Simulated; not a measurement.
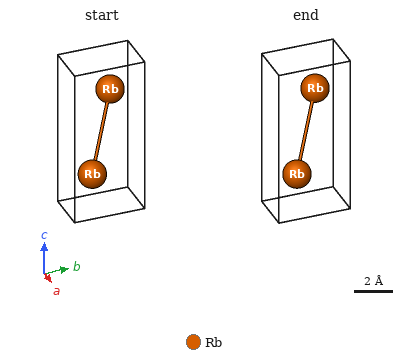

The structure of a crystal of Rb (built on the hcp type) before (left) and after (right) a relaxation, at one scale.

Style: ball-and-stick. Shown: the cell of the calculation, slightly off an axis.

Computed with an electronic-structure code, DFT PBE, scalar-relativistic, plane waves, PAW.

The input:
```yaml
crystal:
  lattice:
    - [4.9797773258, 0.0, 0.0]
    - [-2.4898886629, 4.3126136693, 0.0]
    - [0.0, 0.0, 8.1336362988]
  atoms:
    - { symbol: Rb, position: [0.3333333333, 0.6666666667, 0.75] }
    - { symbol: Rb, position: [0.6666666667, 0.3333333333, 0.25] }
basis:
  ecutwfc: 420
  ecutrho_ratio: 4
kpoints:
  mp_grid: { grid: [10, 10, 6] }
hamiltonian:
  xc: pbe
scf:
  occupations: { method: gaussian, width: 0.05 }
output:
  forces: true
  stress: true
  eigenvalues: true
relax:
  f_tol: 0.01
  max_steps: 60
  cell: { stress_tol: 0.04 }
```

Q: What changed between the two?

A: The energy falls by 1.9 meV per atom in 2 accepted moves (3 points after the start). All forces vanish by symmetry, so only the cell relaxes. Pressure: 0.14 GPa at the start and 0.00 GPa at the end. At 1 point the geometry stayed and the basis and grid were re-selected for the new cell (energy shift of less than 0.05 meV per atom at most each time). No atom moves by more than 0.005 Å relative to the cell. The volume changes by +4.5 %, with a = b 4.980 → 5.073 Å (+1.9 %), c 8.134 → 8.193 Å (+0.7 %). Near-neighbour distances that change, for instance: Rb1–Rb1 4.980 → 5.073 Å, Rb1–Rb2 4.980 → 5.036 Å. The space group stays P6_3/mmc (No. 194). The run took of the order of 21 core-seconds on a shared host.
